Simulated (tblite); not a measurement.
## CH4OSSn (charge +1): energy and gradient calculation

CH4OSSn, charge +1, multiplicity 2, computed with GFN1-xTB, R-SCC (tblite 0.8.0).

The geometry is that of the parent species in another charge or spin state. The geometry comes from this level: GFN2-xTB.

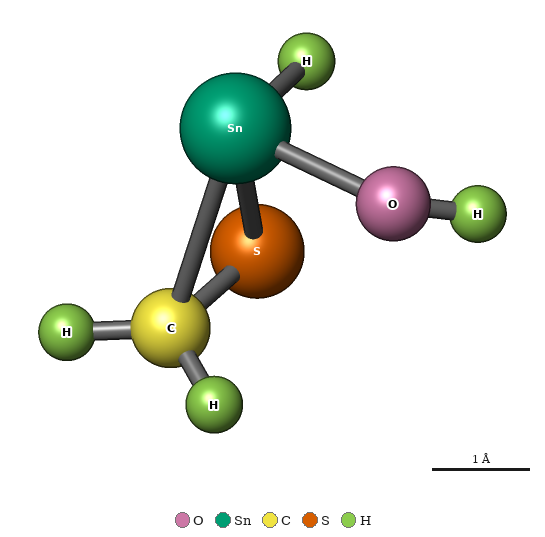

The structure as given in the input (ball-and-stick view, seen at a tilt). Sticks mark near contacts. Bond lengths as drawn: C–H 1.08 Å, C–S 1.65 Å, C–Sn 2.61 Å, H–O 0.95 Å, H–Sn 1.97 Å, O–Sn 2.02 Å and S–Sn 2.88 Å.

Key numbers:

- outcome: converged
- total energy: −14.602923 hartree
- basis functions: 34
- largest force: 1.591 eV/Å
- hardware: 1 thread of Intel Xeon @ 2.70GHz, 189 GiB of memory available, shared host
- peak memory: 0.067 GiB

Remarks:

The record of the run, not the program, notes: no spin polarisation.

Input file (job.py):
```python
# GFN1-xTB energy and gradient
import json
import numpy as np
from tblite.interface import Calculator

symbols = ["O", "Sn", "C", "S", "H", "H", "H", "H"]
numbers = np.array([8, 50, 6, 16, 1, 1, 1, 1])
positions = np.array([  # bohr
    [0.368969, 3.430911, -2.323588],
    [0.902382, 2.292691, 1.275017],
    [0.923944, -2.571842, 0.460621],
    [-2.104210, -2.235489, 1.153432],
    [-1.157401, 3.482482, -3.282813],
    [-2.592081, 1.735676, 2.419662],
    [1.504638, -2.623734, -1.499158],
    [2.153759, -3.510695, 1.796827],
])

calc = Calculator("GFN1-xTB", numbers, positions, charge=1, uhf=1)
calc.set("verbosity", 0)
calc.set("accuracy", 0.1)
wfn = calc.singlepoint()

print(f"E(total): {wfn.get('energy'):.8f} Eh")
eps = np.atleast_2d(wfn.get("orbital-energies")) * 27.211386
occ = np.atleast_2d(wfn.get("orbital-occupations"))
filled = occ.sum(axis=0) if eps.shape[0] == 1 else occ[0]
homo = np.nonzero(filled > 0.5)[0].max()
print("  MO   occupation   energy/eV")
for i in range(max(0, homo - 4), min(eps.shape[1], homo + 5)):
    print(f"{i + 1:4d} {filled[i]:10.4f} {eps[0, i]:12.4f}")
mu = wfn.get("dipole") * 2.541746
print(f"Dipole moment: {np.linalg.norm(mu):.4f} D, components " + " ".join(f"{c:.4f}" for c in mu))
q = wfn.get("charges")
g = wfn.get("gradient")
print("atom     charge      dE/dx        dE/dy        dE/dz   (Eh/bohr)")
for i, s in enumerate(symbols):
    print(f"{s:<2}{i + 1:<3} {q[i]:9.4f} {g[i, 0]:12.7f} {g[i, 1]:12.7f} {g[i, 2]:12.7f}")
print(f"gradient norm {np.linalg.norm(g):.6f} Eh/bohr")
out = {k: np.asarray(wfn.get(k)).tolist() for k in ("energy", "gradient", "charges", "dipole", "orbital-energies", "orbital-occupations")}
out.update(symbols=symbols, positions=(positions * 0.529177210903).tolist())
json.dump(out, open("results.json", "w"))
```

Launched with:
```bash
python job.py
```

The program's output:
```
E(total): -14.60292287 Eh
  MO   occupation   energy/eV
   8     2.0000     -19.4841
   9     2.0000     -18.5332
  10     2.0000     -18.3979
  11     1.5677     -17.7742
  12     1.4323     -17.7601
  13     0.0000     -15.1497
  14     0.0000     -11.8288
  15     0.0000     -11.1817
  16     0.0000     -11.0537
Dipole moment: 4.9442 D, components 0.5830 -0.8209 4.8406
atom     charge      dE/dx        dE/dy        dE/dz   (Eh/bohr)
O 1     -0.5849    0.0110521    0.0131415   -0.0257313
Sn2      0.6741    0.0048183    0.0046760    0.0114055
C 3      0.0824    0.0103379   -0.0004329   -0.0013670
S 4      0.0929   -0.0049306   -0.0172264   -0.0006764
H 5      0.3783   -0.0057476   -0.0048845    0.0096561
H 6      0.1108   -0.0096170    0.0096576    0.0068344
H 7      0.1265   -0.0020498   -0.0011065    0.0008296
H 8      0.1199   -0.0038633   -0.0038249   -0.0009509
gradient norm 0.044517 Eh/bohr
```

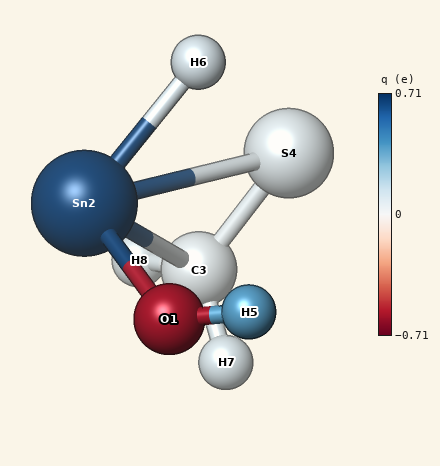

Mulliken charges, as the colour of each atom (ball-and-stick view, seen at an oblique angle; atoms are numbered from 1 in the order of the input). By element: O −0.58, Sn +0.67, C +0.08, S +0.09 and H +0.11 to +0.38 e.

The tblite run behind this (8 atoms in its input) took 0.16 s of wall time on one thread of Intel Xeon at 2.7 GHz. The machine was shared, so the time is rough.
